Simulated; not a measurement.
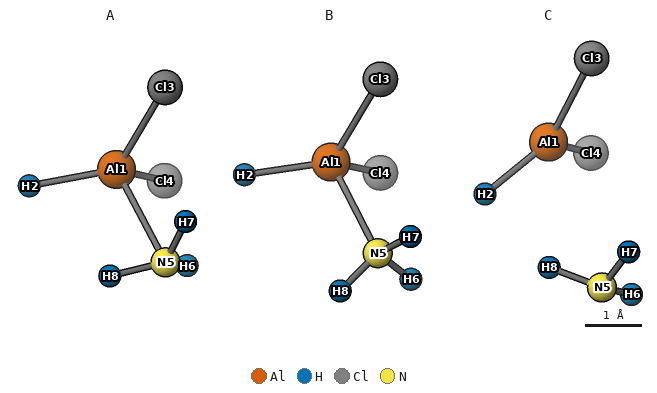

3 geometries from one relaxation of AlNH$_{4}$Cl$_{2}$, in shuffled order. A ball-and-stick model, seen from a free direction.

The run was meant to prepare an end point of a later path (reaction) calculation, from a guessed geometry; whether the relaxed structure still is that end point isn't judged here.

All numbers below come from RKS PBE0/def2-SVP. (no spin polarisation; force threshold 0.03 eV/Å; at most 50 steps)

### Order the frames from highest to lowest energy.

C, A, B. They are steps 0, 4, 10, at +1.559 eV, +1.013 eV relative to the last. The largest move after the best rigid fit is that of N5, 0.70 Å. By element the largest moves are N 0.70 Å, H 0.56 Å, Cl 0.45 Å, Al 0.40 Å. Among the contacts that change: Al1–N5 3.107 → 2.039 Å, Al1–Cl3 2.094 → 2.140 Å, Al1–Cl4 2.095 → 2.140 Å, Al1–H2 1.564 → 1.581 Å. New bonds form, among them: Al1–N5 (3.11 → 2.04 Å). Bond angles that change, for instance: Cl3–Al1–Cl4 118.5° → 114.9°, H2–Al1–Cl3 120.9° → 117.7°, H6–N5–H7 110.4° → 108.1°. Over 10 geometry steps the energy falls by 1.559 eV. Largest force component: 1 eV/Å at the start, 0.0058 eV/Å at the end. The run took 23 s on 2 threads of Arm Neoverse V1, on a shared host, peak memory 0.18 GiB.
